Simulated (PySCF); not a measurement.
# C4H10S (diethyl sulfide) at 6 levels

We compute a comparison of 6 runs (HF/STO-3G, HF/6-311G**, B3LYP/6-31G*, PBE0/def2-SVP, wB97X/def2-SVPD) of C4H10S (diethyl sulfide). 

Program for the calculation: PySCF 2.14.0.

## 1. The system as given

C4H10S has 15 atoms, charge 0, and is taken as a singlet. SMILES: `CCSCC`. Geometry: relaxed at PBE0-D4/def2-TZVP. This is one conformer, not always the lowest.

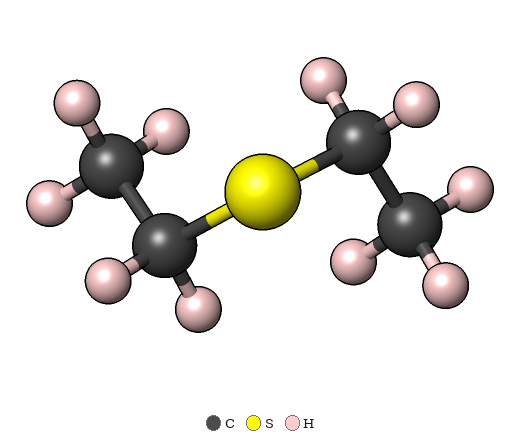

Viewed from a chosen angle; carbon dark grey, sulfur yellow, hydrogen pink.

## 2. Energy and forces at HF/STO-3G (run 1)

Input file calc.py:

```python
import pyscf.grad
from pyscf import gto

mol = gto.Mole()
mol.atom = '''
C   -1.973500   0.077200  -0.225200
C   -0.909300  -0.781100  -0.878900
S    0.234800  -1.576900   0.269900
C    1.046600  -0.160100   1.041900
C    1.852100   0.706000   0.094600
H   -2.543000  -0.499300   0.506200
H   -2.666800   0.464900  -0.977100
H   -1.537200   0.936200   0.289400
H   -1.365700  -1.620400  -1.409900
H   -0.344200  -0.212900  -1.622000
H    0.307100   0.431800   1.587200
H    1.697200  -0.614700   1.793500
H    2.597900   0.111800  -0.436800
H    1.214400   1.189000  -0.649100
H    2.367900   1.497700   0.645600
'''
mol.charge = 0
mol.basis = 'sto-3g'
mol.max_memory = 1860
mol.verbose = 4
mol.build()

myscf = mol.RHF()
myscf.conv_tol = 1e-10
myscf.kernel()
if not myscf.converged:
    myscf = myscf.newton().run(myscf.mo_coeff, myscf.mo_occ)

energy = myscf.e_tot
print('Final energy', energy)
grad = myscf.Gradients().kernel()
dip = myscf.dip_moment()
pop, q = myscf.mulliken_pop()
```

Command:

```console
$ OMP_NUM_THREADS=1 python calc.py
```

Log:

```text
PySCF version 2.14.0

[... 67 lines left out ...]
converged SCF energy = -548.637723477831
Final energy -548.6377234778314
[... 11 lines left out ...]
Dipole moment(X, Y, Z, Debye): -0.13800,  0.91871, -0.15650
[... 55 lines left out ...]
charge of   14H =      0.05947
```

It took 3.6 s on 1 thread of Intel Xeon at 2.70GHz, shared host; peak memory 0.12 GiB.

## 3. Energy and gradient at HF/6-311G(d,p) (run 2)

Input file calc.py:

```python
from pyscf import gto

mol = gto.M(
    atom='''
C     -1.973500     0.077200    -0.225200
C     -0.909300    -0.781100    -0.878900
S      0.234800    -1.576900     0.269900
C      1.046600    -0.160100     1.041900
C      1.852100     0.706000     0.094600
H     -2.543000    -0.499300     0.506200
H     -2.666800     0.464900    -0.977100
H     -1.537200     0.936200     0.289400
H     -1.365700    -1.620400    -1.409900
H     -0.344200    -0.212900    -1.622000
H      0.307100     0.431800     1.587200
H      1.697200    -0.614700     1.793500
H      2.597900     0.111800    -0.436800
H      1.214400     1.189000    -0.649100
H      2.367900     1.497700     0.645600
''',
    max_memory=1860,
    verbose=4,
    basis='6-311g**',
)

mf = mol.RHF()
mf.conv_tol = 1e-10
mf.kernel()
if not mf.converged:
    mf = mf.newton().run(mf.mo_coeff, mf.mo_occ)

e_tot = mf.e_tot
print('E = %.10f Eh' % e_tot)
grad = mf.nuc_grad_method().kernel()
dip = mf.dip_moment()
pop, q = mf.mulliken_pop()
```

Command:

```console
$ OMP_NUM_THREADS=1 python calc.py
```

Log:

```text
PySCF version 2.14.0

[... 69 lines left out ...]
converged SCF energy = -554.868144483499
[... 12 lines left out ...]
Dipole moment(X, Y, Z, Debye): -0.28256,  1.88091, -0.32041
[... 174 lines left out ...]
charge of   14H =      0.09284
```

It took 43 s on 1 thread of Intel Xeon at 2.70GHz, shared host; peak memory 0.71 GiB.

Runs 3 to 4 aren't shown in full; the table further down has their settings and results.

## 4. Energy and forces at PBE0/def2-SVP (run 5)

Input file input.py:

```python
from pyscf import gto, dft

molecule = gto.Mole()
molecule.atom = '''
C     -3.729375     0.145887    -0.425566
C     -1.718328    -1.476065    -1.660880
S      0.443708    -2.979909     0.510037
C      1.977787    -0.302545     1.968906
C      3.499962     1.334147     0.178768
H     -4.805574    -0.943540     0.956579
H     -5.039522     0.878534    -1.846451
H     -2.904887     1.769162     0.546887
H     -2.580799    -3.062112    -2.664325
H     -0.650444    -0.402323    -3.065136
H      0.580335     0.815984     2.999373
H      3.207243    -1.161615     3.389224
H      4.909319     0.211271    -0.825432
H      2.294883     2.246884    -1.226621
H      4.474682     2.830243     1.220007
'''
molecule.basis = 'def2-svp'
molecule.unit = 'bohr'
molecule.spin = 0
molecule.charge = 0
molecule.verbose = 3
molecule.max_memory = 1860
molecule.build()

ks = dft.RKS(molecule)
ks.xc = 'pbe0'
ks.grids.level = 5
ks.conv_tol = 1e-10
ks.kernel()
if not ks.converged:
    ks = ks.newton().run(ks.mo_coeff, ks.mo_occ)

e_final = ks.e_tot
print('E(%s) = %.9f' % ('PBE0', e_final))
grad = ks.nuc_grad_method().kernel()
ks.analyze()
```

Command:

```console
$ OMP_NUM_THREADS=1 python input.py
```

Log:

```text
converged SCF energy = -556.062346252431
[... 28 lines left out ...]
MO #19  energy= -0.414659539134894 occ= 2
[... 20 lines left out ...]
MO #40  energy= 0.374659894812267  occ= 0
[... 20 lines left out ...]
MO #61  energy= 0.725817919015906  occ= 0
[... 20 lines left out ...]
MO #82  energy= 1.55193090182584   occ= 0
[... 20 lines left out ...]
MO #103 energy= 2.20966530136248   occ= 0
[... 20 lines left out ...]
MO #124 energy= 3.06240866614153   occ= 0
[... 16 lines left out ...]
Dipole moment(X, Y, Z, Debye): -0.24004,  1.59786, -0.27223
```

It took 63 s on 1 thread of Intel Xeon at 2.70GHz, shared host; peak memory 1.3 GiB.

## 5. Energy and forces at wB97X/def2-SVPD (run 6)

Input file calc.py:

```python
from pyscf import gto, dft

mol = gto.M(
    atom='''
C   -1.973500   0.077200  -0.225200
C   -0.909300  -0.781100  -0.878900
S    0.234800  -1.576900   0.269900
C    1.046600  -0.160100   1.041900
C    1.852100   0.706000   0.094600
H   -2.543000  -0.499300   0.506200
H   -2.666800   0.464900  -0.977100
H   -1.537200   0.936200   0.289400
H   -1.365700  -1.620400  -1.409900
H   -0.344200  -0.212900  -1.622000
H    0.307100   0.431800   1.587200
H    1.697200  -0.614700   1.793500
H    2.597900   0.111800  -0.436800
H    1.214400   1.189000  -0.649100
H    2.367900   1.497700   0.645600
''',
    max_memory=1860,
    basis='def2-svpd',
    verbose=4,
)

myscf = dft.RKS(mol, xc='wb97x')
myscf.grids.level = 5
myscf.conv_tol = 1e-10
myscf.kernel()
if not myscf.converged:
    myscf = myscf.newton().run(myscf.mo_coeff, myscf.mo_occ)

e_tot = myscf.e_tot
print('E(%s) = %.9f' % ('WB97X', e_tot))
grad = myscf.nuc_grad_method().kernel()
dip = myscf.dip_moment()
pop, q = myscf.mulliken_pop()
```

Command:

```console
$ OMP_NUM_THREADS=1 python calc.py
```

Log:

```text
PySCF version 2.14.0

[... 84 lines left out ...]
converged SCF energy = -556.370927011533
[... 13 lines left out ...]
Dipole moment(X, Y, Z, Debye): -0.26682,  1.77623, -0.30262
[... 203 lines left out ...]
charge of   14H =     -0.03385
```

Wall time 4.8 min (1 thread of Intel Xeon at 2.70GHz, shared host); peak memory 2.7 GiB.

## 6. All runs side by side

| run | level | integration grid | Cartesian functions | energy (Eh) | dipole moment (D) | HOMO energy (eV) | LUMO energy (eV) | wall time |
| --- | --- | --- | --- | --- | --- | --- | --- | --- |
| 1 | HF/STO-3G | – | no | -548.637723 | 0.94 | -6.55 | 12.57 | 3.6 s |
| 2 | HF/6-311G** | – | no | -554.868144 | 1.93 | -9.05 | 3.94 | 43 s |
| 3 | B3LYP/6-31G* (spherical functions) | 5 | no | -556.635342 | 1.75 | -5.82 | 1.52 | 56 s |
| 4 | B3LYP/6-31G* (Cartesian functions) | 5 | yes | -556.640949 | 1.75 | -5.82 | 1.52 | 67 s |
| 5 | PBE0/def2-SVP | 5 | no | -556.062346 | 1.64 | -6.10 | 1.56 | 63 s |
| 6 | wB97X/def2-SVPD | 5 | no | -556.370927 | 1.82 | -8.63 | 2.44 | 4.8 min |

## 7. Results

| quantity | value |
| --- | --- |
| run 6: total energy | -556.37093 Eh |
| run 6: dipole moment | 1.82 D |
| run 6: HOMO energy | -8.63 eV |
| run 6: LUMO energy | 2.44 eV |
| run 6: HOMO–LUMO gap | 11.06 eV |
| run 6: largest force on an atom | 0.251 eV/Å |

**Reading.** The dipole moment (its size) runs from 0.94 D (HF/STO-3G) to 1.93 D (HF/6-311G**). The HOMO–LUMO gap runs from 7.34 eV (B3LYP/6-31G*) to 19.13 eV (HF/STO-3G). The two ends differ in method and basis. Totals of different functionals can't be ranked against each other. In run 1 the basis is minimal, so the values are rough. All runs together took 8.6 min, the longest 4.8 min.
